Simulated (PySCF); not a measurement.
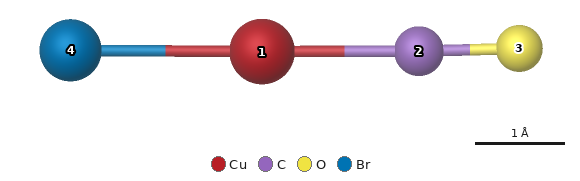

This is the input geometry for a relaxation of CuCOBr. A ball-and-stick model, seen face on.

The start comes from GFN2-xTB.

The calculation used PBE0-D3(BJ)/def2-SVP geometry optimisation, gas phase in PySCF.

```xyz
4

Cu   -0.0129    0.0098   -0.6299
C    -0.0023    0.0047    1.1465
O     0.0221   -0.0201    2.2827
Br   -0.0070    0.0056   -2.7992
```

Q: What does the optimiser find from here?

A: Over 4 geometry steps the energy falls by 0.67 kcal/mol. Largest force component: 1.4 eV/Å at the start, 0.0069 eV/Å at the end. The largest move after the best rigid fit is that of Br4, 0.053 Å. Largest moves by element: Br 0.053 Å, C 0.036 Å, O 0.029 Å, Cu 0.011 Å. Some distances before and after: Cu1–C2 1.776 → 1.821 Å, Cu1–Br4 2.169 → 2.212 Å, C2–O3 1.137 → 1.129 Å. The run took roughly 17 core-seconds on a shared host.

History of the run:

```
step  E − E(0), kcal/mol  largest force component, eV/Å
   0                0.00                         1.4406
   1               -0.59                         0.4344
   2               -0.67                         0.0689
   3               -0.67                         0.0273
   4               -0.67                         0.0069
```

The structure at the end:

```xyz
4

Cu   -0.0089    0.0076   -0.6395
C     0.0029   -0.0019    1.1811
O     0.0167   -0.0142    2.3104
Br   -0.0106    0.0084   -2.8520
```

After the run, drawn alike:

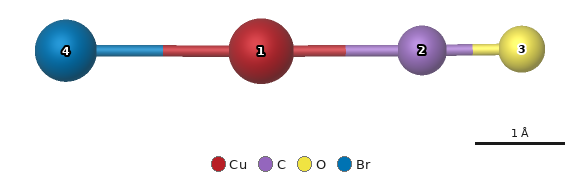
